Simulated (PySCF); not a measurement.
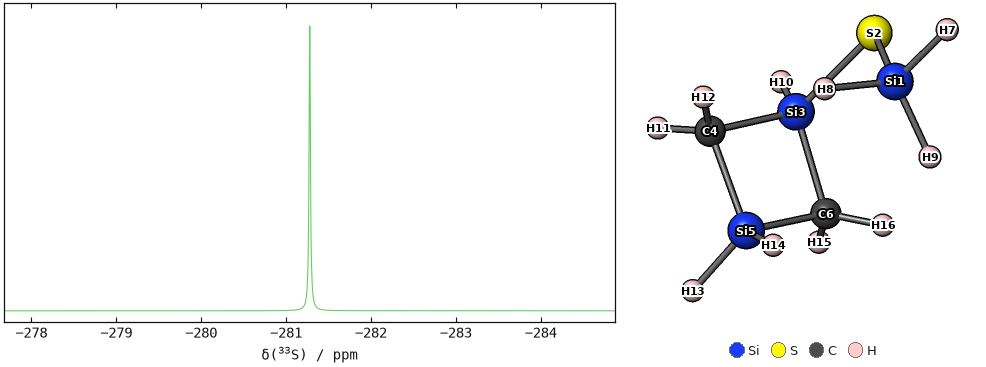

Spectrum and numbered structure of C₂H₁₀SSi₃, SMILES [SiH3]S[SiH]1C[SiH2]C1. GIAO shifts, PBE0/pcSseg-1 (IEF-PCM acetone) with PySCF 2.14.0, at a PBE0-D3(BJ)/def2-SVP geometry (no frequency check), against CS₂ for ³³S computed at the same level. fully decoupled, line heights follow the number of nuclei, widths are arbitrary (no quadrupolar broadening); values of one conformer, averaged over methyl-type rotors and exact or near symmetry; other conformers aren't averaged in.

Where does the ³³S line lie?

Answer. At −281.3 ppm (S2).

Cost: the PBE0/pcSseg-1 NMR shielding run behind this (16 atoms in its input) took 41 s of wall time on one thread of Intel Xeon at 2.7 GHz, with a peak memory of 1.1 GiB. The host was shared, so the time is rough.
